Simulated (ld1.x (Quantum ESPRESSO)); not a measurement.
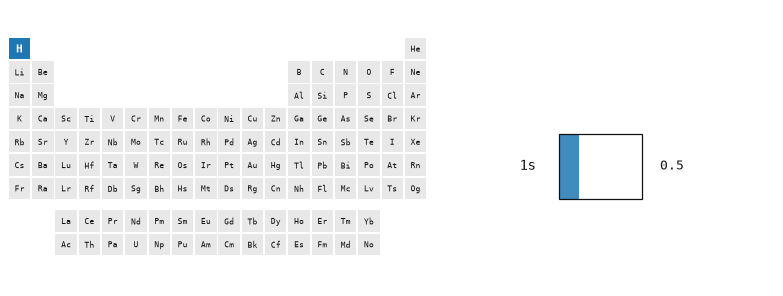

*Left, the place of hydrogen in the periodic table; right, the valence shells of the reference configuration: a box for each of the 2l + 1 orbitals, shaded by the share of the shell that is filled, with the electron count at the right.*

H: pseudopotential generation

Hydrogen (H, Z = 1), core none, reference valence 1s0.5 (an ion of charge +0.5), valence charge 1. Computed at this level: PAW potential, PBEsol, non-relativistic, made with ld1.x (Quantum ESPRESSO) 7.5.

Results in brief:

- outcome: generated
- cutoffs needed: 10 Ry and 18 Ry (the cutoffs, on a coarse ladder, from which the occupation-weighted sum of valence levels, in a spherical-Bessel basis at the reference potential, stays within 10 and 1 mRy of its value at 400 Ry); ghost states and empty shells don't enter this sum
- ghost test: no ghost state below the valence levels in the s, p, d, f channels (spherical-Bessel basis up to 400 Ry, 20 bohr box)
- lowest eigenvalue of the overlap operator S in a Bessel basis (separate test): 0.95 (s channel)
- range over which the phases arctan(r u′/u) at the test radius agree within 0.05 rad (a looser test near the poles than one of phase shifts): s: up to about 4.0 Ry; p: over the whole range computed
- hardware: 1 CPU thread, shared host

Input:
```
 &input
   title='H', zed=1., rel=0, dft='PBESOL', iswitch=3,
   config='1s0.5 2p-2',
   nld=2, rlderiv=1.65, eminld=-3.0, emaxld=5.0, deld=0.02
 /
 &inputp
   pseudotype=3, lpaw=.true., tm=.true., lloc=-1, rcloc=1.30,
   nlcc=.false.,
   which_augfun='BESSEL', rmatch_augfun=0.90,
   file_pseudopw='H.UPF', file_wfcaegen='ae.wfc', file_wfcncgen='nc.wfc', file_beta='beta', file_chi='chi', file_wfcusgen='us.wfc'
 /
4
1S  1  0   0.50   0.00  1.20  1.50  0.0
1S  1  0   0.00   0.10  1.20  1.50  0.0
2P  2  1  -2.00   0.05  1.20  1.36  0.0
2P  2  1  -2.00   0.75  1.20  1.36  0.0
 &test
   configts(1)='1s0.5'
 /
```

Input of the test run:
```
 &input
   title='H', zed=1., rel=0, dft='PBESOL', iswitch=2,
   config='1s0.5 2p-2'
 /
 &test
   file_pseudo='H.UPF', nconf=2,
   configts(1)='1s0.5',
   configts(2)='1s1'
 /
```

Run as:
```bash
ld1.x < H.in > H.out
```

The program's output:
```
     Program LD1 v.7.5
     --------------------------- All-electron run ----------------------------

     H

     atomic number is  1.00
     dft =PBESOL   lsd =0 sic =0 latt =0  beta=0.20 tr2=1.0E-14
     Exchange-correlation= PBESOL
                           (   1   4  10   8   0   0   0)
     mesh = 929 r(mesh) =  99.48432 a.u. xmin = -7.00 dx = 0.01250
     1 Ry =  13.60569312 eV

     n l     nl                  e(Ry)          e(Ha)          e(eV)
     1 0     1S 1( 0.50)        -0.9131        -0.4565       -12.4231

     final scf error:  2.6E-15 reached in  14 iterations

     Etot =      -0.557477 Ry,      -0.278739 Ha,      -7.584865 eV

     Ekin =       0.546416 Ry,       0.273208 Ha,       7.434371 eV
     Encl =      -1.045360 Ry,      -0.522680 Ha,     -14.222842 eV
     Eh   =       0.163551 Ry,       0.081776 Ha,       2.225228 eV
     Exc  =      -0.222085 Ry,      -0.111043 Ha,      -3.021622 eV

     normalization and overlap integrals

     s(1S/1S) =  1.000000  <r> =   1.4339  <r2> =    2.7456  r(max) =   0.9512

     ------------------------ End of All-electron run ------------------------

     --------------------- Generating PAW atomic setup --------------------

      Generating local potential from pseudized AE potential:
      Matching radius rcloc =   1.3000

      Local pseudo, rcloc= 1.284 Estimated cut-off energy=    13.65 Ry

      Computing core charge for PAW:
      Integrated core pseudo-charge :   0.00
      Wfc-us  1S rcutus= 1.492  Estimated cut-off energy=    20.96 Ry
      Wfc-us  1S rcutus= 1.492  Estimated cut-off energy=    26.48 Ry
      Wfc-us  2P rcutus= 1.350  Estimated cut-off energy=    38.22 Ry
      Wfc-us  2P rcutus= 1.350  Estimated cut-off energy=    39.05 Ry

     Required augmentation: BESSEL   radius:    0.900000
     Suggested rho cutoff for augmentation:  66.55 Ry

     Estimated PAW energy =   -0.557477 Ryd

     The PAW screened D coefficients
    -0.31213    -0.22623     0.00000     0.00000
    -0.22623    -0.15892     0.00000     0.00000
     0.00000     0.00000    -0.01753    -0.01937
     0.00000     0.00000    -0.01937    -0.02110

     The PAW descreened D coefficients (US)
    -0.16127    -0.10134     0.00000     0.00000
    -0.10134    -0.05660     0.00000     0.00000
     0.00000     0.00000    -0.02246    -0.02395
     0.00000     0.00000    -0.02395    -0.02528

     ------------------- End of pseudopotential generation -------------------

     --------------------------- All-electron run ----------------------------

     H

     atomic number is  1.00
     dft = SLA  PW   PSX  PSC   lsd =0 sic =0 latt =0  beta=0.20 tr2=1.0E-14
     Exchange-correlation=  SLA  PW   PSX  PSC
                           (   1   4  10   8   0   0   0)
     mesh = 929 r(mesh) =  99.48432 a.u. xmin = -7.00 dx = 0.01250
     1 Ry =  13.60569312 eV

     n l     nl                  e(Ry)          e(Ha)          e(eV)
     1 0     1S 1( 0.50)        -0.9131        -0.4565       -12.4231

     final scf error:  2.6E-15 reached in  14 iterations

     Etot =      -0.557477 Ry,      -0.278739 Ha,      -7.584865 eV

     Ekin =       0.546416 Ry,       0.273208 Ha,       7.434371 eV
     Encl =      -1.045360 Ry,      -0.522680 Ha,     -14.222842 eV
     Eh   =       0.163551 Ry,       0.081776 Ha,       2.225228 eV
     Exc  =      -0.222085 Ry,      -0.111043 Ha,      -3.021622 eV

     normalization and overlap integrals

     s(1S/1S) =  1.000000  <r> =   1.4339  <r2> =    2.7456  r(max) =   0.9512

     ------------------------ End of All-electron run ------------------------

     Computing logarithmic derivative in   1.65909
     Computing logarithmic derivative in   1.65909
     Computing the partial wave expansion
     R is outside the sphere for l=    0 j= 0.00
     R is outside the sphere for l=    0 j= 0.00
     R is outside the sphere for l=    1 j= 0.00
     R is outside the sphere for l=    1 j= 0.00

     ---------------------- Testing the pseudopotential ----------------------

     H

     atomic number is  1.00   valence charge is  1.00
     dft = SLA  PW   PSX  PSC   lsd =0 sic =0 latt =0  beta=0.20 tr2=1.0E-14
     mesh = 929 r(mesh) =  99.48432 xmin = -7.00 dx = 0.01250

     n l     nl             e AE (Ry)        e PS (Ry)    De AE-PS (Ry)
     1 0     1S   1( 0.50)       -0.91308       -0.91308       -0.00000

     eps = 4.9E-16  iter =  1

     Etot =      -0.557477 Ry,      -0.278739 Ha,      -7.584865 eV
     Etotps =    -0.557477 Ry,      -0.278739 Ha,      -7.584864 eV

     Ekin =       0.546417 Ry,       0.273208 Ha,       7.434376 eV
     Encl =      -1.045360 Ry,      -0.522680 Ha,     -14.222847 eV
     Ehrt =       0.163551 Ry,       0.081776 Ha,       2.225228 eV
     Ecxc =      -0.222085 Ry,      -0.111043 Ha,      -3.021622 eV

     ---------------------- End of pseudopotential test ----------------------
```

Output of the test run (extracts):
```
     ---------------------- Testing the pseudopotential ----------------------

     H

     atomic number is  1.00   valence charge is  1.00
     dft =SLA  PW   PSX  PSC   lsd =0 sic =0 latt =0  beta=0.20 tr2=1.0E-14
     mesh = 929 r(mesh) =  99.48432 xmin = -7.00 dx = 0.01250

     n l     nl             e AE (Ry)        e PS (Ry)    De AE-PS (Ry)
     1 0     1S   1( 0.50)       -0.91308       -0.91308       -0.00000

     eps = 4.5E-16  iter =  1

     Etot =      -0.557477 Ry,      -0.278739 Ha,      -7.584864 eV
     Etotps =    -0.557477 Ry,      -0.278739 Ha,      -7.584864 eV

     Ekin =       0.546417 Ry,       0.273208 Ha,       7.434376 eV
     Encl =      -1.045360 Ry,      -0.522680 Ha,     -14.222847 eV
     Ehrt =       0.163551 Ry,       0.081776 Ha,       2.225228 eV
     Ecxc =      -0.222085 Ry,      -0.111043 Ha,      -3.021622 eV

     ---------------------- End of pseudopotential test ----------------------

     ---------------------- Testing the pseudopotential ----------------------

     H

     atomic number is  1.00   valence charge is  1.00
     dft =SLA  PW   PSX  PSC   lsd =0 sic =0 latt =0  beta=0.20 tr2=1.0E-14
     mesh = 929 r(mesh) =  99.48432 xmin = -7.00 dx = 0.01250

     n l     nl             e AE (Ry)        e PS (Ry)    De AE-PS (Ry)
     1 0     1S   1( 1.00)       -0.46539       -0.46536       -0.00003

     eps = 9.9E-15  iter =  8

     Etot =      -0.899797 Ry,      -0.449899 Ha,     -12.242366 eV
     Etotps =    -0.899787 Ry,      -0.449894 Ha,     -12.242231 eV
     dEtot_ae =      -0.342320 Ry
     dEtot_ps =      -0.342310 Ry,   Delta E=      -0.000010 Ry

     Ekin =       0.874022 Ry,       0.437011 Ha,      11.891675 eV
     Encl =      -1.867728 Ry,      -0.933864 Ha,     -25.411740 eV
     Ehrt =       0.573329 Ry,       0.286665 Ha,       7.800539 eV
     Ecxc =      -0.479410 Ry,      -0.239705 Ha,      -6.522705 eV

     ---------------------- End of pseudopotential test ----------------------
```

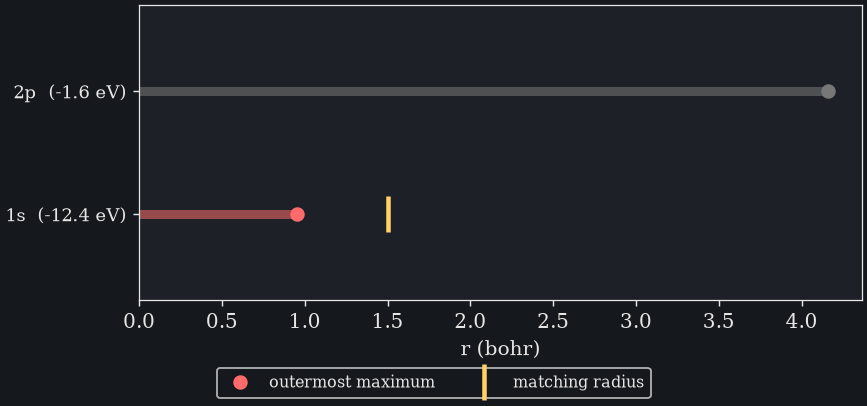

*Outer shells of the all-electron reference atom: each bar runs from the outermost node (or the nucleus) to the outermost maximum of u(r); the tick is the radius chosen for the pseudo-wave. Shells without a tick have no pseudo-wave of their own. Levels, nodes and maxima are from ld1.x, non-relativistic.*

- Radii against the shells: 1s: 1.50 bohr, outside the maximum.

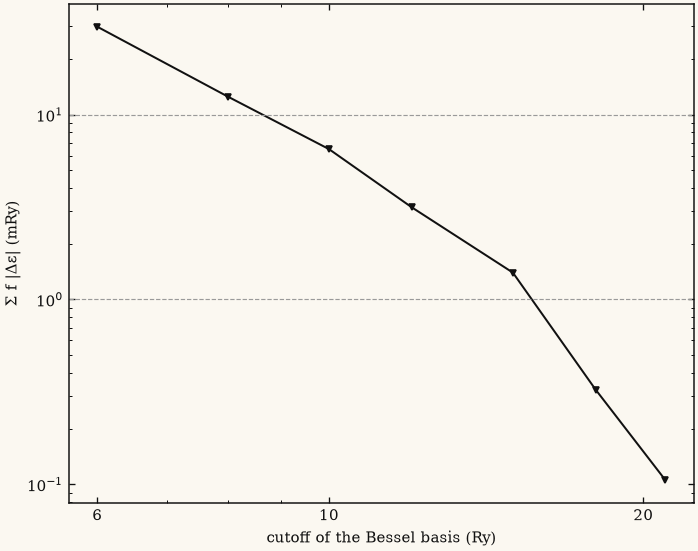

*The pseudo-atom Hamiltonian at the reference potential is diagonalised in spherical Bessel functions (20 bohr box) up to the cutoff. Curve: occupation-weighted sum of the valence levels' distances from their values at 400 Ry.*

- Error at 6 Ry: about 30 mRy.
- Cutoffs for 10 and 1 mRy in the occupation-weighted sum of levels: 10 Ry and 18 Ry, on the ladder of cutoffs that was run.

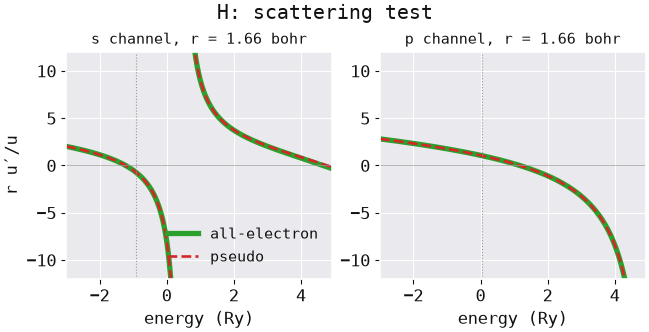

*Logarithmic derivatives r u′/u at the test radius against energy, all-electron atom (solid) and pseudo-atom (dashed). Here u = r R(r). The dotted line marks the reference energy of the channel.*

- Ghost states: the plot shows none: pseudo and all-electron curves have the same branches in all channels drawn. The separate test gives: no ghost state below the valence levels in the s, p, d, f channels.
- Zeros of the logarithmic derivative: s: all-electron -1.2 and 4.7 Ry, pseudo -1.2 and 4.8 Ry; p: all-electron 1.2 Ry, pseudo 1.2 Ry.
- Poles, where the radial function vanishes at the test radius: s: all-electron at 0.4 Ry, pseudo at 0.4 Ry; p: all-electron at no energy in the range, pseudo at no energy in the range.

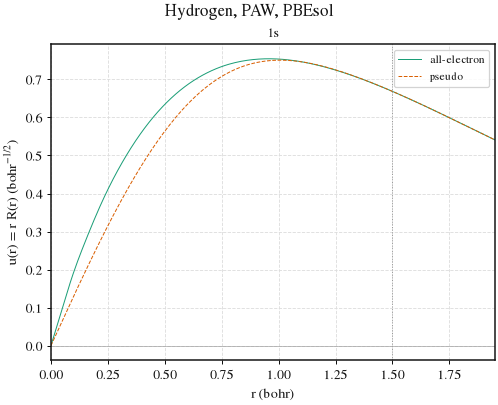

*Partial waves u(r) = r R(r), all-electron (solid) and pseudo (dashed). Dotted lines mark the matching radii.*

Pseudo-waves: 1s has no node.

Timing: the calculation behind this took 0.36 s on one thread (processor not recorded).
